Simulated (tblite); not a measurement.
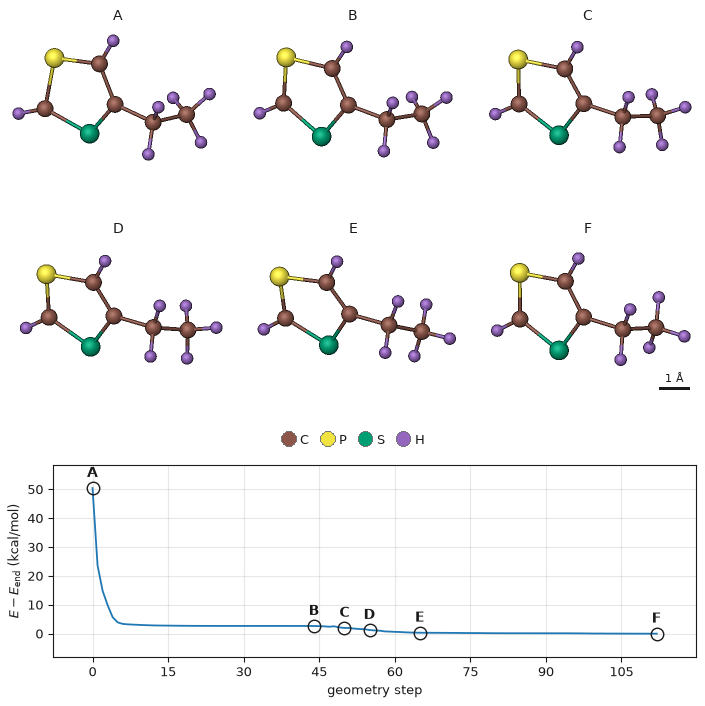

Frames of a relaxation of C5H7PS, marked on the history of the run. A ball-and-stick model, seen at a tilt.

These are results of GFN2-xTB geometry optimisation, gas phase (tblite 0.8.0), not measurements. 

> What happens along the run?

The energy falls by 50.4 kcal/mol in 112 geometry steps. The largest move after the best rigid fit is that of an H atom, 1.00 Å. Largest moves by element: H 1.00 Å, C 0.22 Å, P 0.18 Å, S 0.17 Å. Near-neighbour distances that change, for instance: C–P 1.934 → 1.703 Å, C–S 1.588 → 1.731 Å, C–C 1.475 → 1.355 Å, C–S 1.805 → 1.714 Å. Bond angles that change, for instance: S–C–H 141.6° → 116.4°, P–C–S 97.4° → 118.5°, C–S–C 109.9° → 95.1°. Among other motions, torsion angles change about C–C by about 60°. From step 0 to 44: a C atom moves most (0.26 Å), energy −47.8 kcal/mol. From step 44 to 50: an H atom moves most (0.34 Å), energy −0.64 kcal/mol. From step 50 to 55: an H atom moves most (0.25 Å), energy −0.74 kcal/mol. From step 55 to 65: an H atom moves most (0.36 Å), energy −0.93 kcal/mol. From step 65 to 112: an H atom moves most (0.38 Å), energy −0.33 kcal/mol.
